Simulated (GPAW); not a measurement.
**Run report: AlH₅S, property calculation**

The run: property calculation of AlH₅S. Method and program: RPBE/real-space grid, RKS, dispersion D4, scalar-relativistic datasets + spin-orbit (GPAW 26.7.0).

The geometry comes from this level: GFN2-xTB.

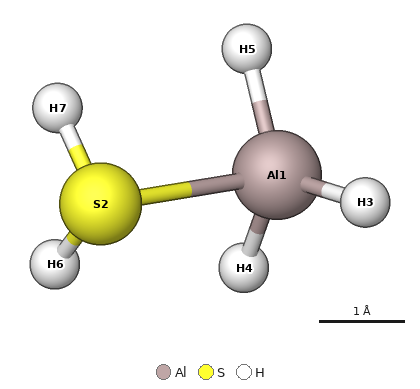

**Figure 1.** The input geometry (ball-and-stick view, seen at a tilt; atoms are numbered from 1 in the order of the input). Sticks mark near contacts. Bond lengths as drawn: Al–H 1.56 to 1.57 Å, Al–S 2.50 Å and H–S 1.33 Å.

## Input file (run.py)
```python
from ase.calculators.mixing import SumCalculator
from ase.io import write
from ase.io.zmatrix import parse_zmatrix
from ase.units import Bohr
from dftd4.ase import DFTD4
from gpaw import GPAW
from gpaw.spinorbit import soc_eigenstates
from gpaw.utilities.adjust_cell import adjust_cell

# Geometry
zmat = """
Al
S 1 r2
H 1 r3 2 a3
H 1 r4 3 a4 2 d4
H 1 r5 3 a5 4 d5
H 2 r6 1 a6 3 d6
H 2 r7 6 a7 4 d7
"""
values = dict(r2=2.501137, r3=1.557526, a3=98.81957, r4=1.571765, a4=119.81848, d4=-98.66797, r5=1.570967, a5=120.05691, d5=-162.53324, r6=1.331027, a6=91.18671, d6=-133.71926, r7=1.33159, a7=92.45153, d7=98.58535)
system = parse_zmatrix(zmat, defs=values)
adjust_cell(system, 4.5, h=0.18)

# Ground state
gpaw_calc = GPAW(mode='fd',
                 symmetry='off',
                 xc='RPBE',
                 occupations={'name': 'fermi-dirac', 'width': 0.05},
                 maxiter=120,
                 h=0.18,
                 txt='-')
system.calc = SumCalculator([DFTD4(method='RPBE'), gpaw_calc])

energy = system.get_potential_energy()
print(f'Energy: {energy:.5f} eV')
forces = system.get_forces()
print('Forces (eV/Ang)')
for symbol, f in zip(system.symbols, forces):
    print(f'{symbol:2} {f[0]:9.4f} {f[1]:9.4f} {f[2]:9.4f}')
homo, lumo = gpaw_calc.get_homo_lumo()
print(f'HOMO: {homo:.3f} eV')
print(f'LUMO: {lumo:.3f} eV')
print(f'Gap = {lumo - homo:.3f} eV')

soc = soc_eigenstates(gpaw_calc)
soc_levels = soc.eigenvalues()[0]
print('Levels with spin-orbit coupling (eV):')
print(soc_levels.round(3))
write('density.cube', system, data=gpaw_calc.get_all_electron_density(gridrefinement=2) * Bohr**3)
```

Run as:
```bash
python run.py
```

## What the program printed
```
__  _  _
 | _ |_)|_||  |
 |__||  | ||/\| - 26.7.0

units:  Angstrom and eV
cores:  1
OpenMP: False

Versions:
  Python: 3.12.14
  ASE:    3.29.0
  Numpy:  2.5.5
  Scipy:  1.18.1
  Libxc:  7.0.0

Input parameters:
  mode=FD(),
  h=0.18,
  maxiter=120,
  occupations=Occupations(name='fermi-dirac', width=0.05),
  symmetry=Symmetry(point_group=False, time_reversal=False),
  xc=XC(name='RPBE')

Diagonalizing LCAO Hamiltonian
Converting LCAO to fd mode
        .-----------------------------.
       /|                             |
      / |                             |
     /  |                             |
    /   |                             |
   /    |                             |
  /     |                             |
 *      |                             |
 |      |                             |
 |      |                             |
 |      |       HH                    |
 |      |        Al   HS              |
 |      |                             |
 |      |       H     H               |
 |      |                             |
 |      .-----------------------------.
 |     /                             /
 |    /                             /
 |   /                             /
 |  /                             /
 | /                             /
 |/                             /
 *-----------------------------*

Atoms  # Å, Bohr magnetons
|   | symbol |        x |        y |        z |    initial magnetic moments |
|---|--------|----------|----------|----------|-----------------------------|
| 0 |     Al | 4.975051 | 5.451296 | 6.122191 | ( 0.0000,  0.0000,  0.0000) |
| 1 |      S | 7.476188 | 5.451296 | 6.122191 | ( 0.0000,  0.0000,  0.0000) |
| 2 |      H | 4.736246 | 6.990406 | 6.122191 | ( 0.0000,  0.0000,  0.0000) |
| 3 |      H | 4.891797 | 4.647461 | 4.774095 | ( 0.0000,  0.0000,  0.0000) |
| 4 |      H | 4.890161 | 4.641876 | 7.465905 | ( 0.0000,  0.0000,  0.0000) |
| 5 |      H | 7.503754 | 4.531587 | 5.160417 | ( 0.0000,  0.0000,  0.0000) |
| 6 |      H | 7.497003 | 4.529594 | 7.083004 | ( 0.0000,  0.0000,  0.0000) |

Unit cell  # Å
| periodic |         x |         y |         z |   lengths |    angles |
|----------|-----------|-----------|-----------|-----------|-----------|
|       no | 12.240000 |  0.000000 |  0.000000 | 12.240000 | 90.000000 |
|       no |  0.000000 | 11.520000 |  0.000000 | 11.520000 | 90.000000 |
|       no |  0.000000 |  0.000000 | 12.240000 | 12.240000 | 90.000000 |

Number of symmetries: 1
Symmetry operations  # r_c * U_cc + t_c -> r_c
|   | kind |            matrix            |
|---|------|------------------------------|
| 0 |  E   |  1, 0, 0,  0, 1, 0,  0, 0, 1 |

BZ-sampling:
  Number of BZ points: 1
  Number of IBZ points: 1

  Monkhorst-Pack size: [1, 1, 1]
  Monkhorst-Pack shift: [0, 0, 0]

K-points  # in reciprocal-cell coordinates
|   |                                coordinates |     weight |
|---|--------------------------------------------|------------|
| 0 | (  0.00000000,   0.00000000,   0.00000000) | 1.00000000 |

Uniform wave function grid shape: (np.int64(67), np.int64(63), np.int64(67))
Spin-components: 1 (collinear spins)
Bands:           13
Projectors:      25
Spin-degeneracy: 2
Datatype:        float64

  Storage: CPU
  Wave functions: 29_411_928 bytes (29_411_928 per core)

Parallelization:
  kpt:    1
  domain: 1
  band:   1

Density:
  Valence electrons: 14.0
  Components: 1
  Grid points: [68 64 68]
  Charge: 0.0  # |e|

Potential:
  Grid points: [68 64 68]

species:
  Al:
    name:    Aluminium
    Z:       13.0
    valence: 3
    core:    10
    charge:  0.0  # [|e|]
    file:    Al.RPBE.gz
    compensation charges:
      type: gauss
      rc: 0.34  # [Å]
      lmax: 2
    cutoffs:
      filter: 1.91  # [Å]
      core: 2.36  # [Å]
    projectors
    | kind |    occ | energy [eV] | rcut [Å] |
    |------|--------|-------------|----------|
    |   3s |  2.000 |      -7.732 |    1.085 |
    |   3p |  1.000 |      -2.717 |    1.085 |
    |    s |        |      19.479 |    1.085 |
    |    p |        |      24.495 |    1.085 |
    |    d |        |       0.000 |    1.085 |

    Using partial waves for Al as LCAO basis

  S:
    name:    Sulfur
    Z:       16.0
    valence: 6
    core:    10
    charge:  0.0  # [|e|]
    file:    S.RPBE.gz
    compensation charges:
      type: gauss
      rc: 0.24  # [Å]
      lmax: 2
    cutoffs:
      filter: 1.77  # [Å]
      core: 1.66  # [Å]
    projectors
    | kind |    occ | energy [eV] | rcut [Å] |
    |------|--------|-------------|----------|
    |   3s |  2.000 |     -17.247 |    0.974 |
    |   3p |  4.000 |      -6.991 |    0.979 |
    |    s |        |       9.964 |    0.974 |
    |    p |        |      20.220 |    0.979 |
    |    d |        |       0.000 |    0.900 |

    Using partial waves for S as LCAO basis

  H:
    name:    Hydrogen
    Z:       1.0
    valence: 1
    core:    0
    charge:  0.0  # [|e|]
    file:    H.RPBE.gz
    compensation charges:
      type: gauss
      rc: 0.15  # [Å]
      lmax: 2
    cutoffs:
      filter: 0.85  # [Å]
      core: 0.53  # [Å]
    projectors
    | kind |    occ | energy [eV] | rcut [Å] |
    |------|--------|-------------|----------|
    |   1s |  1.000 |      -6.572 |    0.476 |
    |    s |        |      20.639 |    0.476 |
    |    p |        |       0.000 |    0.476 |

    Using partial waves for H as LCAO basis

Reference energy: -17531.365806  # eV

eigensolver:
  PPCG
  Converge bands: occupied
  niter=2

density mixing:
  MSR1-Mixer
  Pratt-step length: 0.05
  Maximum mixing coefficient: 0.75
  Old densities: 10
  SVD Regularization: 0.005
  Good broyden scale: 1.0
  Trust region scale: 1.0
  Backstep threshold: 4.0
  History deletion threshold: 6.0
  Fourier metric: weight=20.0, sigma=0.015

occupation numbers:
  Fermi-Dirac:
    width: 0.0500  # eV

FastPoissonSolver using
    Stencil: 6*3+1=19 point O(h^6) finite-difference Laplacian
    FFT axes: []
    FST axes: [np.int64(1), np.int64(0), np.int64(2)]

xc functional:
  name: RPBE with 2 nearest neighbor stencil
interpolation: tri-quintic # 5. degree polynomial

Initialization done in: 9.346 s

convergence criteria:
- Maximum [total energy] change in last 3 cyles: 0.0005 eV / valence electron
- Maximum integral of absolute [dens]ity change: 0.0001 electrons / valence electron
- Maximum integral of absolute [eigenst]ate change: 4e-08 eV^2 / valence electron
maximum number of iterations: 120

SCF iterations
|iter     |     time |      energy | eigst |  dens |
|---------|----------|-------------|-------|-------|
|iter:   1| 00:00:12 |  -25.581285 | +1.07 |       |
|iter:   2| 00:00:18 |  -25.379991 | -0.08 | -0.58 |
|iter:   3| 00:00:23 |  -23.508741 | +0.30 | -0.61 |
|iter:   4| 00:00:27 |  -23.472141 | -0.36 | -1.25 |
|iter:   5| 00:00:32 |  -23.477874 | -1.27 | -1.62 |
|iter:   6| 00:00:37 |  -23.479733 | -1.89 | -2.01 |
|iter:   7| 00:00:43 |  -23.479915c| -2.71 | -2.61 |
|iter:   8| 00:00:47 |  -23.479948c| -3.53 | -3.09 |
|iter:   9| 00:00:52 |  -23.479952c| -4.22 | -3.72 |
|iter:  10| 00:00:56 |  -23.479952c| -4.95 | -4.26c|
|iter:  11| 00:01:01 |  -23.479953c| -5.54 | -4.60c|
|iter:  12| 00:01:06 |  -23.479953c| -6.17 | -4.95c|
|iter:  13| 00:01:11 |  -23.479953c| -6.77 | -5.27c|
|iter:  14| 00:01:15 |  -23.479953c| -7.45c| -5.54c|

Converged in 14 steps
SCF loop duration: 65.760 s (4.697 s/step)
Energy contributions relative to reference atoms: (reference = -17531.365806)

Energy contributions:
  Kinetic:          32.924763
  Coulomb:         -34.367044
  Zero:              0.099454
  External:          0.000000
  Xc:              -22.137125
  Entropy:          -0.000000
  Spinorbit:         0.000000
  ----------------------------
  Free energy:     -23.479953
  Extrapolated:    -23.479953

dipole moment: (0.664670, -0.208979, 0.001144)  # |e|*Ang

Fermi level: -4.967
Eigenvalues  # (at kpt = [0.000, 0.000, 0.000])
| band index |      eig [eV] | occ [0-2] |
|------------|---------------|-----------|
|          0 |       -20.198 |     2.000 |
|          1 |       -12.393 |     2.000 |
|          2 |       -10.733 |     2.000 |
|          3 |        -9.968 |     2.000 |
|          4 |        -7.695 |     2.000 |
|          5 |        -6.645 |     2.000 |
|          6 |        -6.622 |     2.000 |
|          7 |        -1.726 |     0.000 |
|          8 |        -1.467 |     0.000 |
|          9 |        -0.557 |     0.000 |
|         10 |         0.270 |     0.000 |
|         11 |         0.438 |     0.000 |
|         12 |         0.553 |     0.000 |

Gap: 4.897 eV
Transition (v -> c):
  (s=0, k=0, n=6, [0.00, 0.00, 0.00]) -> (s=0, k=0, n=7, [0.00, 0.00, 0.00])
No difference between direct/indirect transitions
vacuum-level: 0.000  # V
Energy: -23.85977 eV

Forces  # eV/Ang
|        x |        y |        z |
|----------|----------|----------|
| -0.02924 | -0.10530 | -0.01862 |  # Al   0
|  0.41814 |  0.82628 |  0.01194 |  # S    1
| -0.21791 |  0.65497 |  0.00366 |  # H    2
| -0.20602 | -0.25532 | -0.46773 |  # H    3
| -0.20518 | -0.25876 |  0.47673 |  # H    4
|  0.12188 | -0.42029 | -0.42417 |  # H    5
|  0.12628 | -0.41101 |  0.41175 |  # H    6

Force computation time: 0.315  # s
Forces (eV/Ang)
Al    0.0182   -0.1146   -0.0186
S     0.3366    0.8359    0.0119
H    -0.1969    0.6301    0.0036
H    -0.1778   -0.2429   -0.4434
H    -0.1769   -0.2463    0.4524
H     0.1001   -0.4205   -0.4187
H     0.1045   -0.4112    0.4063
HOMO: -6.622 eV
LUMO: -1.726 eV
Gap = 4.897 eV
Levels with spin-orbit coupling (eV):
[-20.198 -20.198 -12.394 -12.394 -10.734 -10.734  -9.968  -9.968  -7.695
  -7.695  -6.646  -6.646  -6.622  -6.622  -1.726  -1.726  -1.467  -1.467
  -0.557  -0.557   0.27    0.27    0.438   0.438   0.553   0.553]
```

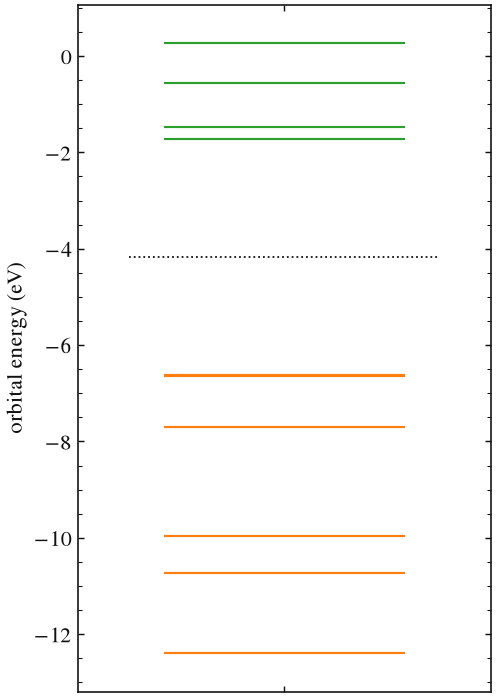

**Figure 2.** Orbital energies near the frontier; the dotted line parts filled from empty levels, and levels within 0.02 eV of each other stand side by side. Highest filled −6.62 eV, lowest empty −1.73 eV, 4.89 eV apart.

## Key numbers

```tsv
quantity	value
outcome	converged
energy relative to the program's reference atoms	−23.8598 eV
dispersion energy	−0.013958 hartree
largest force	0.901 eV/Å
HOMO	−6.62 eV
LUMO	−1.73 eV
dipole moment	3.35 D
hardware	1 thread of AMD EPYC (Zen 3), 189 GiB of memory available, shared host
wall time	89 s
peak memory	0.73 GiB
```
